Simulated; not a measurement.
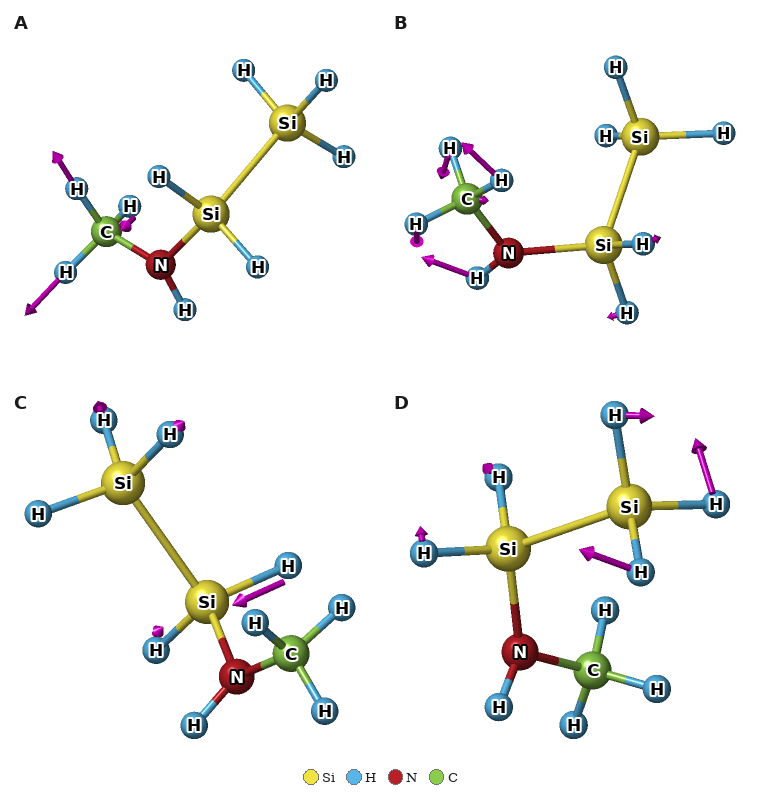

4 normal modes of one molecule or complex, as arrows. Harmonic vibrations computed with RKS PBE0-D4/def2-TZVP at a stationary point of the same level.

Question: Match the panels to the wavenumbers 943 cm⁻¹, 1103 cm⁻¹, 2187 cm⁻¹, 3072 cm⁻¹.

Answer: A: 3072 cm⁻¹, out-of-phase stretching of 3 C–H bonds
B: 1103 cm⁻¹, angle bending
C: 2187 cm⁻¹, Si–H stretching
D: 943 cm⁻¹, H–Si–H bending

The PBE0-D4/def2-TZVP vibrational analysis behind this (13 atoms in its input) took 86 s on 8 threads of Arm Neoverse V1. The host was shared with other jobs. The program was a development build.
